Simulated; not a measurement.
## CH8O2Si2: molecular dynamics (part 1 of 3)

The run: molecular dynamics of CH8O2Si2. Method and program: RKS PBE-D4/def2-SVP.

It belongs to a series of runs on one base structure; here: dynamics from the highest image of the converged band. Figures and captions count atoms from 1; the log counts them from 0 in places.

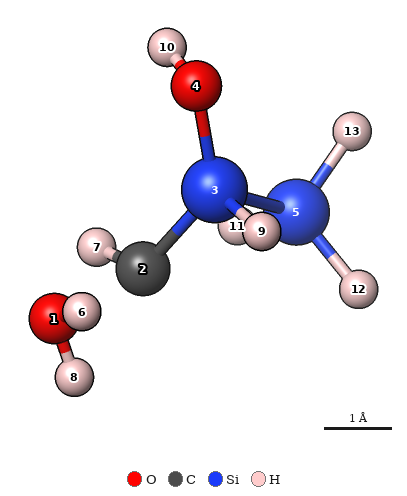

**Figure 1.** The structure as given in the input (ball-and-stick view, seen at a tilt; atoms are numbered from 1 in the order of the input). Bond lengths as drawn: C–H 1.11 Å, C–Si 1.81 Å, H–O 0.97 to 0.98 Å, H–Si 1.50 to 1.52 Å, O–Si 1.70 Å and Si–Si 2.38 Å.

**The input**
```yaml
crystal:
  periodic: [false, false, false]
  atoms:
    - { symbol: O, position_ang: [-2.493054, 0.958946, 0.510268] }
    - { symbol: C, position_ang: [-1.022016, -0.084965, -0.071876] }
    - { symbol: Si, position_ang: [0.602546, 0.629157, 0.25881] }
    - { symbol: O, position_ang: [1.409457, 1.977664, -0.389196] }
    - { symbol: Si, position_ang: [1.26661, -1.578837, -0.329919] }
    - { symbol: H, position_ang: [-2.07321, 1.478217, 1.228822] }
    - { symbol: H, position_ang: [-1.386877, -0.193021, -1.114723] }
    - { symbol: H, position_ang: [-2.833273, 0.168811, 0.978931] }
    - { symbol: H, position_ang: [0.796995, 0.851467, 1.733038] }
    - { symbol: H, position_ang: [1.414152, 1.993712, -1.363617] }
    - { symbol: H, position_ang: [0.40258, -2.166329, -1.415482] }
    - { symbol: H, position_ang: [1.255962, -2.49381, 0.865536] }
    - { symbol: H, position_ang: [2.680527, -1.576012, -0.875892] }
basis:
  gaussian: { orbitals: def2-SVP }
hamiltonian:
  xc: pbe
  dispersion: d4
md:
  timestep: 0.5
  n_steps: 200
  ensemble: nve
  temperature: 100.0
  initial_velocities: maxwell_boltzmann
  seed: 6726
```

Command:
```bash
dft run input.yaml --threads 2 --pin off --max-ram 3072MiB --backend cpu --events-out ev --progress --plain --runs-dir out
```

**The program's output**
```
Engine: dft, x86_64-unknown-linux-gnu
Functional definition: PBE
  parameter kappa = 0.804
  parameter beta = 0.06672455060314922
  exchange = pbe_x(kappa = kappa, mu = beta*pi^2/3)
  correlation = pbe_c(beta = beta)
1300 factors; their error is unknown
mean field evaluation 1: about -20979.9840 eV, gradient 7.3e1 eV
mean field evaluation 2: about -20939.8714 eV, gradient 1.5e2 eV
mean field evaluation 4: about -20990.1946 eV, gradient 1.4e1 eV
mean field evaluation 8: about -20990.8332 eV, gradient 3.2e-1 eV
mean field evaluation 16: about -20990.7479 eV, gradient 4.2e-4 eV
mean field -20990.74788208 eV, -771.3957566265 hartree, gradient 4.0e-5 eV, S^2 0.000000; 0 other end points of the search recorded, 0 dependent functions left out
the calculation of the forces begins
reference -20990.74792205 eV, -771.3957580953 hartree; 29, 29 occupied and 89, 89 virtual orbitals, 1300 factors
md step     0: t =     0.00 fs  T =   100.0 K  F+E_penalty+E_count = -20991.02426729 eV  E_kin = 0.142186 eV  conserved = -20990.88208129 eV  (29 SCF iters)
these checks for a lower state are left out or cut short: starts, cluster_reference, orbital_swaps, neighbouring_geometries, increment
1300 factors; their error is unknown
mean field -20990.74453996 eV, -771.3956338057 hartree, gradient 2.6e-5 eV, S^2 0.000000; 0 other end points of the search recorded, 0 dependent functions left out
the calculation of the forces begins
reference -20990.74457986 eV, -771.3956352722 hartree; 29, 29 occupied and 89, 89 virtual orbitals, 1300 factors
md step     1: t =     0.50 fs  T =    97.7 K  F+E_penalty+E_count = -20991.02088863 eV  E_kin = 0.138869 eV  conserved = -20990.88201975 eV  (32 SCF iters)
[... from here on the SCF iterations and repeated set-up lines of each step are left out, up to the last step ...]
md step     2: t =     1.00 fs  T =    91.8 K  F+E_penalty+E_count = -20991.01237702 eV  E_kin = 0.130530 eV  conserved = -20990.88184746 eV  (32 SCF iters)
md step     3: t =     1.50 fs  T =    84.3 K  F+E_penalty+E_count = -20991.00144412 eV  E_kin = 0.119809 eV  conserved = -20990.88163499 eV  (32 SCF iters)
md step     4: t =     2.00 fs  T =    77.3 K  F+E_penalty+E_count = -20990.99138537 eV  E_kin = 0.109903 eV  conserved = -20990.88148245 eV  (32 SCF iters)
md step     5: t =     2.50 fs  T =    72.5 K  F+E_penalty+E_count = -20990.98456295 eV  E_kin = 0.103105 eV  conserved = -20990.88145776 eV  (32 SCF iters)
md step     6: t =     3.00 fs  T =    70.2 K  F+E_penalty+E_count = -20990.98138102 eV  E_kin = 0.099828 eV  conserved = -20990.88155325 eV  (32 SCF iters)
md step     7: t =     3.50 fs  T =    69.4 K  F+E_penalty+E_count = -20990.98039325 eV  E_kin = 0.098697 eV  conserved = -20990.88169602 eV  (32 SCF iters)
md step     8: t =     4.00 fs  T =    68.6 K  F+E_penalty+E_count = -20990.97939489 eV  E_kin = 0.097593 eV  conserved = -20990.88180163 eV  (32 SCF iters)
md step     9: t =     4.50 fs  T =    66.7 K  F+E_penalty+E_count = -20990.97671332 eV  E_kin = 0.094890 eV  conserved = -20990.88182377 eV  (32 SCF iters)
md step    10: t =     5.00 fs  T =    63.4 K  F+E_penalty+E_count = -20990.97194624 eV  E_kin = 0.090178 eV  conserved = -20990.88176774 eV  (32 SCF iters)
md step    11: t =     5.50 fs  T =    59.2 K  F+E_penalty+E_count = -20990.96591426 eV  E_kin = 0.084241 eV  conserved = -20990.88167299 eV  (32 SCF iters)
md step    12: t =     6.00 fs  T =    55.2 K  F+E_penalty+E_count = -20990.96006577 eV  E_kin = 0.078478 eV  conserved = -20990.88158749 eV  (32 SCF iters)
md step    13: t =     6.50 fs  T =    52.2 K  F+E_penalty+E_count = -20990.95572524 eV  E_kin = 0.074177 eV  conserved = -20990.88154860 eV  (32 SCF iters)
md step    14: t =     7.00 fs  T =    50.6 K  F+E_penalty+E_count = -20990.95349194 eV  E_kin = 0.071918 eV  conserved = -20990.88157414 eV  (32 SCF iters)
md step    15: t =     7.50 fs  T =    50.1 K  F+E_penalty+E_count = -20990.95295002 eV  E_kin = 0.071291 eV  conserved = -20990.88165934 eV  (32 SCF iters)
md step    16: t =     8.00 fs  T =    49.9 K  F+E_penalty+E_count = -20990.95274982 eV  E_kin = 0.070972 eV  conserved = -20990.88177740 eV  (32 SCF iters)
md step    17: t =     8.50 fs  T =    48.6 K  F+E_penalty+E_count = -20990.95105403 eV  E_kin = 0.069173 eV  conserved = -20990.88188094 eV  (32 SCF iters)
md step    18: t =     9.00 fs  T =    45.3 K  F+E_penalty+E_count = -20990.94628124 eV  E_kin = 0.064364 eV  conserved = -20990.88191751 eV  (30 SCF iters)
md step    19: t =     9.50 fs  T =    39.4 K  F+E_penalty+E_count = -20990.93793037 eV  E_kin = 0.056081 eV  conserved = -20990.88184905 eV  (32 SCF iters)
md step    20: t =    10.00 fs  T =    32.0 K  F+E_penalty+E_count = -20990.92713762 eV  E_kin = 0.045455 eV  conserved = -20990.88168268 eV  (33 SCF iters)
md step    21: t =    10.50 fs  T =    24.7 K  F+E_penalty+E_count = -20990.91653868 eV  E_kin = 0.035058 eV  conserved = -20990.88148096 eV  (33 SCF iters)
md step    22: t =    11.00 fs  T =    19.6 K  F+E_penalty+E_count = -20990.90927502 eV  E_kin = 0.027934 eV  conserved = -20990.88134055 eV  (34 SCF iters)
md step    23: t =    11.50 fs  T =    18.4 K  F+E_penalty+E_count = -20990.90751654 eV  E_kin = 0.026182 eV  conserved = -20990.88133448 eV  (24 SCF iters)
md step    24: t =    12.00 fs  T =    21.0 K  F+E_penalty+E_count = -20990.91136178 eV  E_kin = 0.029900 eV  conserved = -20990.88146184 eV  (34 SCF iters)
md step    25: t =    12.50 fs  T =    26.2 K  F+E_penalty+E_count = -20990.91884910 eV  E_kin = 0.037199 eV  conserved = -20990.88164984 eV  (35 SCF iters)
md step    26: t =    13.00 fs  T =    31.8 K  F+E_penalty+E_count = -20990.92705030 eV  E_kin = 0.045245 eV  conserved = -20990.88180538 eV  (33 SCF iters)
md step    27: t =    13.50 fs  T =    36.3 K  F+E_penalty+E_count = -20990.93349271 eV  E_kin = 0.051622 eV  conserved = -20990.88187028 eV  (33 SCF iters)
md step    28: t =    14.00 fs  T =    38.9 K  F+E_penalty+E_count = -20990.93708442 eV  E_kin = 0.055244 eV  conserved = -20990.88184065 eV  (33 SCF iters)
md step    29: t =    14.50 fs  T =    39.7 K  F+E_penalty+E_count = -20990.93821427 eV  E_kin = 0.056462 eV  conserved = -20990.88175273 eV  (33 SCF iters)
md step    30: t =    15.00 fs  T =    39.8 K  F+E_penalty+E_count = -20990.93821623 eV  E_kin = 0.056560 eV  conserved = -20990.88165630 eV  (34 SCF iters)
md step    31: t =    15.50 fs  T =    40.1 K  F+E_penalty+E_count = -20990.93859551 eV  E_kin = 0.057004 eV  conserved = -20990.88159147 eV  (34 SCF iters)
md step    32: t =    16.00 fs  T =    41.3 K  F+E_penalty+E_count = -20990.94036334 eV  E_kin = 0.058779 eV  conserved = -20990.88158415 eV  (33 SCF iters)
md step    33: t =    16.50 fs  T =    43.6 K  F+E_penalty+E_count = -20990.94364482 eV  E_kin = 0.062009 eV  conserved = -20990.88163555 eV  (33 SCF iters)
md step    34: t =    17.00 fs  T =    46.4 K  F+E_penalty+E_count = -20990.94765297 eV  E_kin = 0.065929 eV  conserved = -20990.88172434 eV  (33 SCF iters)
md step    35: t =    17.50 fs  T =    48.7 K  F+E_penalty+E_count = -20990.95102325 eV  E_kin = 0.069212 eV  conserved = -20990.88181139 eV  (33 SCF iters)
md step    36: t =    18.00 fs  T =    49.6 K  F+E_penalty+E_count = -20990.95244248 eV  E_kin = 0.070594 eV  conserved = -20990.88184869 eV  (33 SCF iters)
md step    37: t =    18.50 fs  T =    48.9 K  F+E_penalty+E_count = -20990.95139776 eV  E_kin = 0.069597 eV  conserved = -20990.88180030 eV  (30 SCF iters)
md step    38: t =    19.00 fs  T =    47.2 K  F+E_penalty+E_count = -20990.94871096 eV  E_kin = 0.067042 eV  conserved = -20990.88166900 eV  (33 SCF iters)
md step    39: t =    19.50 fs  T =    45.7 K  F+E_penalty+E_count = -20990.94645993 eV  E_kin = 0.064950 eV  conserved = -20990.88151041 eV  (33 SCF iters)
md step    40: t =    20.00 fs  T =    46.2 K  F+E_penalty+E_count = -20990.94709885 eV  E_kin = 0.065686 eV  conserved = -20990.88141312 eV  (32 SCF iters)
md step    41: t =    20.50 fs  T =    49.7 K  F+E_penalty+E_count = -20990.95210849 eV  E_kin = 0.070664 eV  conserved = -20990.88144462 eV  (32 SCF iters)
md step    42: t =    21.00 fs  T =    55.8 K  F+E_penalty+E_count = -20990.96098639 eV  E_kin = 0.079385 eV  conserved = -20990.88160168 eV  (33 SCF iters)
md step    43: t =    21.50 fs  T =    62.9 K  F+E_penalty+E_count = -20990.97129959 eV  E_kin = 0.089490 eV  conserved = -20990.88180998 eV  (33 SCF iters)
md step    44: t =    22.00 fs  T =    68.8 K  F+E_penalty+E_count = -20990.97980563 eV  E_kin = 0.097832 eV  conserved = -20990.88197328 eV  (32 SCF iters)
md step    45: t =    22.50 fs  T =    71.7 K  F+E_penalty+E_count = -20990.98392386 eV  E_kin = 0.101895 eV  conserved = -20990.88202855 eV  (34 SCF iters)
md step    46: t =    23.00 fs  T =    70.9 K  F+E_penalty+E_count = -20990.98272970 eV  E_kin = 0.100760 eV  conserved = -20990.88196962 eV  (34 SCF iters)
md step    47: t =    23.50 fs  T =    67.0 K  F+E_penalty+E_count = -20990.97709464 eV  E_kin = 0.095262 eV  conserved = -20990.88183286 eV  (34 SCF iters)
md step    48: t =    24.00 fs  T =    61.5 K  F+E_penalty+E_count = -20990.96912735 eV  E_kin = 0.087452 eV  conserved = -20990.88167561 eV  (34 SCF iters)
md step    49: t =    24.50 fs  T =    56.1 K  F+E_penalty+E_count = -20990.96128822 eV  E_kin = 0.079738 eV  conserved = -20990.88155071 eV  (34 SCF iters)
md step    50: t =    25.00 fs  T =    52.1 K  F+E_penalty+E_count = -20990.95554864 eV  E_kin = 0.074055 eV  conserved = -20990.88149323 eV  (34 SCF iters)
md step    51: t =    25.50 fs  T =    50.2 K  F+E_penalty+E_count = -20990.95282321 eV  E_kin = 0.071309 eV  conserved = -20990.88151386 eV  (33 SCF iters)
md step    52: t =    26.00 fs  T =    50.1 K  F+E_penalty+E_count = -20990.95279276 eV  E_kin = 0.071194 eV  conserved = -20990.88159858 eV  (33 SCF iters)
md step    53: t =    26.50 fs  T =    50.9 K  F+E_penalty+E_count = -20990.95414541 eV  E_kin = 0.072438 eV  conserved = -20990.88170784 eV  (33 SCF iters)
md step    54: t =    27.00 fs  T =    51.6 K  F+E_penalty+E_count = -20990.95520004 eV  E_kin = 0.073411 eV  conserved = -20990.88178933 eV  (33 SCF iters)
md step    55: t =    27.50 fs  T =    51.3 K  F+E_penalty+E_count = -20990.95473122 eV  E_kin = 0.072934 eV  conserved = -20990.88179675 eV  (33 SCF iters)
md step    56: t =    28.00 fs  T =    49.9 K  F+E_penalty+E_count = -20990.95267256 eV  E_kin = 0.070956 eV  conserved = -20990.88171681 eV  (31 SCF iters)
md step    57: t =    28.50 fs  T =    48.3 K  F+E_penalty+E_count = -20990.95028327 eV  E_kin = 0.068694 eV  conserved = -20990.88158934 eV  (33 SCF iters)
md step    58: t =    29.00 fs  T =    47.8 K  F+E_penalty+E_count = -20990.94951856 eV  E_kin = 0.068025 eV  conserved = -20990.88149337 eV  (33 SCF iters)
md step    59: t =    29.50 fs  T =    49.5 K  F+E_penalty+E_count = -20990.95182583 eV  E_kin = 0.070326 eV  conserved = -20990.88149966 eV  (33 SCF iters)
md step    60: t =    30.00 fs  T =    53.1 K  F+E_penalty+E_count = -20990.95708292 eV  E_kin = 0.075463 eV  conserved = -20990.88162023 eV  (34 SCF iters)
md step    61: t =    30.50 fs  T =    57.4 K  F+E_penalty+E_count = -20990.96342333 eV  E_kin = 0.081626 eV  conserved = -20990.88179768 eV  (34 SCF iters)
md step    62: t =    31.00 fs  T =    60.6 K  F+E_penalty+E_count = -20990.96810013 eV  E_kin = 0.086157 eV  conserved = -20990.88194345 eV  (34 SCF iters)
md step    63: t =    31.50 fs  T =    61.1 K  F+E_penalty+E_count = -20990.96882668 eV  E_kin = 0.086834 eV  conserved = -20990.88199298 eV  (34 SCF iters)
md step    64: t =    32.00 fs  T =    58.3 K  F+E_penalty+E_count = -20990.96479926 eV  E_kin = 0.082869 eV  conserved = -20990.88193002 eV  (34 SCF iters)
md step    65: t =    32.50 fs  T =    52.9 K  F+E_penalty+E_count = -20990.95696925 eV  E_kin = 0.075184 eV  conserved = -20990.88178522 eV  (34 SCF iters)
md step    66: t =    33.00 fs  T =    46.4 K  F+E_penalty+E_count = -20990.94759238 eV  E_kin = 0.065980 eV  conserved = -20990.88161217 eV  (34 SCF iters)
md step    67: t =    33.50 fs  T =    40.7 K  F+E_penalty+E_count = -20990.93938174 eV  E_kin = 0.057913 eV  conserved = -20990.88146839 eV  (33 SCF iters)
md step    68: t =    34.00 fs  T =    37.4 K  F+E_penalty+E_count = -20990.93460246 eV  E_kin = 0.053205 eV  conserved = -20990.88139706 eV  (33 SCF iters)
md step    69: t =    34.50 fs  T =    37.2 K  F+E_penalty+E_count = -20990.93438023 eV  E_kin = 0.052962 eV  conserved = -20990.88141842 eV  (33 SCF iters)
md step    70: t =    35.00 fs  T =    40.0 K  F+E_penalty+E_count = -20990.93838456 eV  E_kin = 0.056861 eV  conserved = -20990.88152379 eV  (33 SCF iters)
md step    71: t =    35.50 fs  T =    44.5 K  F+E_penalty+E_count = -20990.94497475 eV  E_kin = 0.063299 eV  conserved = -20990.88167551 eV  (33 SCF iters)
md step    72: t =    36.00 fs  T =    49.2 K  F+E_penalty+E_count = -20990.95180085 eV  E_kin = 0.069985 eV  conserved = -20990.88181604 eV  (33 SCF iters)
md step    73: t =    36.50 fs  T =    52.6 K  F+E_penalty+E_count = -20990.95671095 eV  E_kin = 0.074824 eV  conserved = -20990.88188699 eV  (33 SCF iters)
md step    74: t =    37.00 fs  T =    54.0 K  F+E_penalty+E_count = -20990.95864360 eV  E_kin = 0.076785 eV  conserved = -20990.88185858 eV  (33 SCF iters)
md step    75: t =    37.50 fs  T =    53.7 K  F+E_penalty+E_count = -20990.95806057 eV  E_kin = 0.076308 eV  conserved = -20990.88175256 eV  (30 SCF iters)
md step    76: t =    38.00 fs  T =    52.7 K  F+E_penalty+E_count = -20990.95659111 eV  E_kin = 0.074955 eV  conserved = -20990.88163658 eV  (34 SCF iters)
md step    77: t =    38.50 fs  T =    52.3 K  F+E_penalty+E_count = -20990.95599301 eV  E_kin = 0.074407 eV  conserved = -20990.88158632 eV  (35 SCF iters)
md step    78: t =    39.00 fs  T =    53.0 K  F+E_penalty+E_count = -20990.95703401 eV  E_kin = 0.075404 eV  conserved = -20990.88162968 eV  (34 SCF iters)
md step    79: t =    39.50 fs  T =    54.4 K  F+E_penalty+E_count = -20990.95905211 eV  E_kin = 0.077319 eV  conserved = -20990.88173312 eV  (35 SCF iters)
md step    80: t =    40.00 fs  T =    55.3 K  F+E_penalty+E_count = -20990.96044836 eV  E_kin = 0.078619 eV  conserved = -20990.88182897 eV  (35 SCF iters)
md step    81: t =    40.50 fs  T =    54.8 K  F+E_penalty+E_count = -20990.95971606 eV  E_kin = 0.077856 eV  conserved = -20990.88186009 eV  (35 SCF iters)
md step    82: t =    41.00 fs  T =    52.4 K  F+E_penalty+E_count = -20990.95632891 eV  E_kin = 0.074520 eV  conserved = -20990.88180841 eV  (34 SCF iters)
md step    83: t =    41.50 fs  T =    48.8 K  F+E_penalty+E_count = -20990.95104426 eV  E_kin = 0.069350 eV  conserved = -20990.88169447 eV  (34 SCF iters)
md step    84: t =    42.00 fs  T =    45.0 K  F+E_penalty+E_count = -20990.94560033 eV  E_kin = 0.064038 eV  conserved = -20990.88156201 eV  (34 SCF iters)
md step    85: t =    42.50 fs  T =    42.6 K  F+E_penalty+E_count = -20990.94204670 eV  E_kin = 0.060589 eV  conserved = -20990.88145783 eV  (35 SCF iters)
md step    86: t =    43.00 fs  T =    42.6 K  F+E_penalty+E_count = -20990.94200848 eV  E_kin = 0.060591 eV  conserved = -20990.88141736 eV  (35 SCF iters)
md step    87: t =    43.50 fs  T =    45.5 K  F+E_penalty+E_count = -20990.94611691 eV  E_kin = 0.064661 eV  conserved = -20990.88145620 eV  (33 SCF iters)
md step    88: t =    44.00 fs  T =    50.8 K  F+E_penalty+E_count = -20990.95375448 eV  E_kin = 0.072188 eV  conserved = -20990.88156686 eV  (33 SCF iters)
md step    89: t =    44.50 fs  T =    57.3 K  F+E_penalty+E_count = -20990.96318559 eV  E_kin = 0.081469 eV  conserved = -20990.88171680 eV  (35 SCF iters)
md step    90: t =    45.00 fs  T =    63.5 K  F+E_penalty+E_count = -20990.97207858 eV  E_kin = 0.090223 eV  conserved = -20990.88185537 eV  (35 SCF iters)
md step    91: t =    45.50 fs  T =    67.8 K  F+E_penalty+E_count = -20990.97830642 eV  E_kin = 0.096377 eV  conserved = -20990.88192906 eV  (34 SCF iters)
md step    92: t =    46.00 fs  T =    69.5 K  F+E_penalty+E_count = -20990.98077059 eV  E_kin = 0.098865 eV  conserved = -20990.88190562 eV  (35 SCF iters)
md step    93: t =    46.50 fs  T =    69.0 K  F+E_penalty+E_count = -20990.97987286 eV  E_kin = 0.098075 eV  conserved = -20990.88179793 eV  (30 SCF iters)
md step    94: t =    47.00 fs  T =    67.3 K  F+E_penalty+E_count = -20990.97730607 eV  E_kin = 0.095644 eV  conserved = -20990.88166243 eV  (35 SCF iters)
md step    95: t =    47.50 fs  T =    65.8 K  F+E_penalty+E_count = -20990.97517779 eV  E_kin = 0.093607 eV  conserved = -20990.88157045 eV  (34 SCF iters)
md step    96: t =    48.00 fs  T =    65.7 K  F+E_penalty+E_count = -20990.97492533 eV  E_kin = 0.093362 eV  conserved = -20990.88156315 eV  (35 SCF iters)
md step    97: t =    48.50 fs  T =    66.9 K  F+E_penalty+E_count = -20990.97668914 eV  E_kin = 0.095062 eV  conserved = -20990.88162737 eV  (35 SCF iters)
md step    98: t =    49.00 fs  T =    68.8 K  F+E_penalty+E_count = -20990.97950091 eV  E_kin = 0.097789 eV  conserved = -20990.88171162 eV  (35 SCF iters)
md step    99: t =    49.50 fs  T =    70.5 K  F+E_penalty+E_count = -20990.98206434 eV  E_kin = 0.100303 eV  conserved = -20990.88176157 eV  (35 SCF iters)
md step   100: t =    50.00 fs  T =    71.6 K  F+E_penalty+E_count = -20990.98358108 eV  E_kin = 0.101829 eV  conserved = -20990.88175234 eV  (33 SCF iters)
md step   101: t =    50.50 fs  T =    72.1 K  F+E_penalty+E_count = -20990.98416289 eV  E_kin = 0.102471 eV  conserved = -20990.88169194 eV  (33 SCF iters)
md step   102: t =    51.00 fs  T =    72.5 K  F+E_penalty+E_count = -20990.98472706 eV  E_kin = 0.103116 eV  conserved = -20990.88161129 eV  (33 SCF iters)
md step   103: t =    51.50 fs  T =    73.8 K  F+E_penalty+E_count = -20990.98652514 eV  E_kin = 0.104978 eV  conserved = -20990.88154718 eV  (33 SCF iters)
md step   104: t =    52.00 fs  T =    76.7 K  F+E_penalty+E_count = -20990.99055808 eV  E_kin = 0.109028 eV  conserved = -20990.88152985 eV  (33 SCF iters)
md step   105: t =    52.50 fs  T =    81.2 K  F+E_penalty+E_count = -20990.99709359 eV  E_kin = 0.115520 eV  conserved = -20990.88157349 eV  (33 SCF iters)
md step   106: t =    53.00 fs  T =    87.0 K  F+E_penalty+E_count = -20991.00543495 eV  E_kin = 0.123763 eV  conserved = -20990.88167158 eV  (33 SCF iters)
md step   107: t =    53.50 fs  T =    93.0 K  F+E_penalty+E_count = -20991.01401977 eV  E_kin = 0.132221 eV  conserved = -20990.88179869 eV  (34 SCF iters)
md step   108: t =    54.00 fs  T =    97.7 K  F+E_penalty+E_count = -20991.02084871 eV  E_kin = 0.138938 eV  conserved = -20990.88191059 eV  (33 SCF iters)
```

Time and hardware: the PBE-D4/def2-SVP dynamics run behind this (13 atoms in its input) took 6.1 min (wall time) on 2 threads of AMD EPYC 7R43 (Zen 3), with a peak memory of 0.17 GiB. The host was shared, and the program was a development build.
